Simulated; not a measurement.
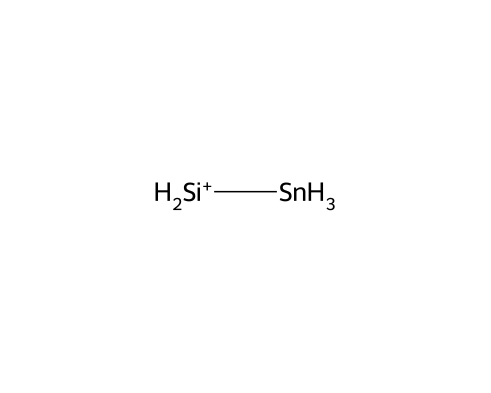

The drawing above gives the connectivity. Charge +1, singlet. The computed structure is the end point of a PBE0-D4/def2-TZVP optimisation. No frequency run is at hand to confirm it as a minimum.

Describe the 3D structure.

It has 7 atoms: 5 hydrogen, 1 silicon and 1 tin (H5SiSn(+)). Its SMILES string is `[SiH2+][SnH3]`. Among its groups: Si–H bond. The point group is Cs. Coordination: 1 Si trigonal planar; 1 Sn tetrahedral.

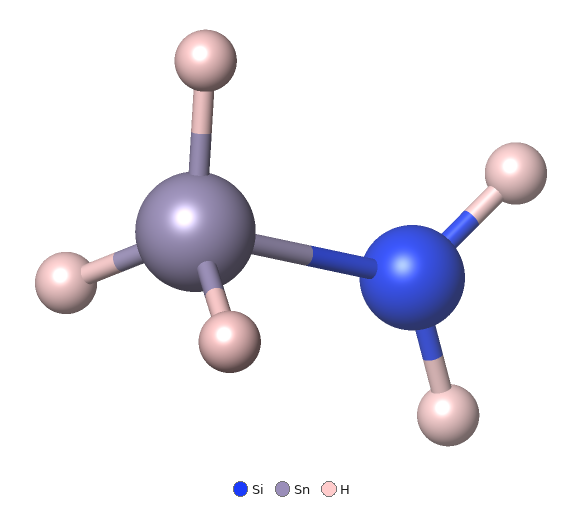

Run time: the PBE0-D4/def2-TZVP relaxation behind this (7 atoms in its input) needed 14 s of wall time on 2 threads of Arm Neoverse V1. The host was shared, so the time is rough. The program was a development build.
